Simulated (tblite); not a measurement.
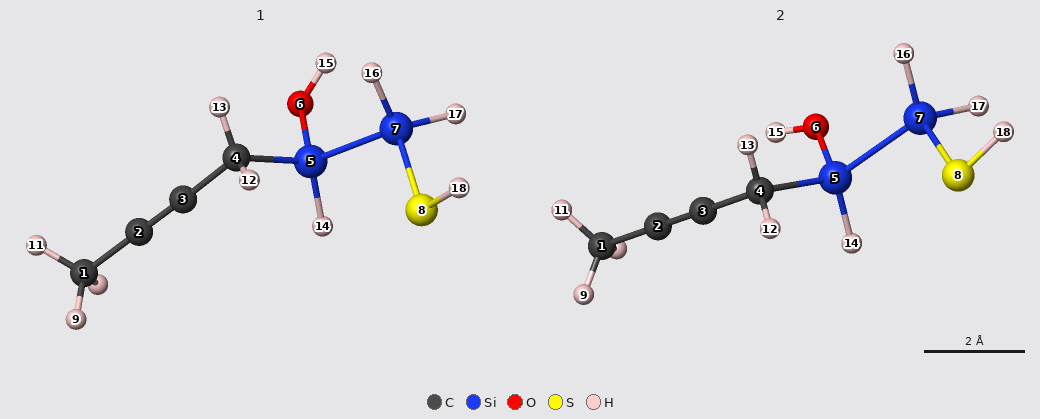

Two geometries of C4H10OSSi2, drawn at one scale. One is the start of a relaxation, the other its converged end. A ball-and-stick model, seen from a free direction.

Level of theory: GFN2-xTB geometry optimisation, gas phase in tblite. 

**Which one is relaxed?**

Structure 2 is the relaxed one. The atom that moves furthest after the best rigid fit is an H atom (2.02 Å). Largest moves by element: H 2.02 Å, S 0.85 Å, C 0.77 Å, O 0.62 Å, Si 0.47 Å. Among the contacts that change: O–Si 1.737 → 1.631 Å, H–S 1.411 → 1.321 Å, C–Si 1.854 → 1.921 Å, H–O 1.003 → 0.954 Å. Bond angles that change, for instance: Si–S–H 111.2° → 96.5°, Si–O–H 107.6° → 120.9°, Si–Si–H 105.9° → 117.6°. Among other motions, groups turn about O–Si by about 150°, C–Si by about 30°. After 209 geometry steps the energy has fallen by 20.7 kcal/mol. Cost: 3.4 s on 1 thread of Arm Neoverse N1, with other jobs on the host.
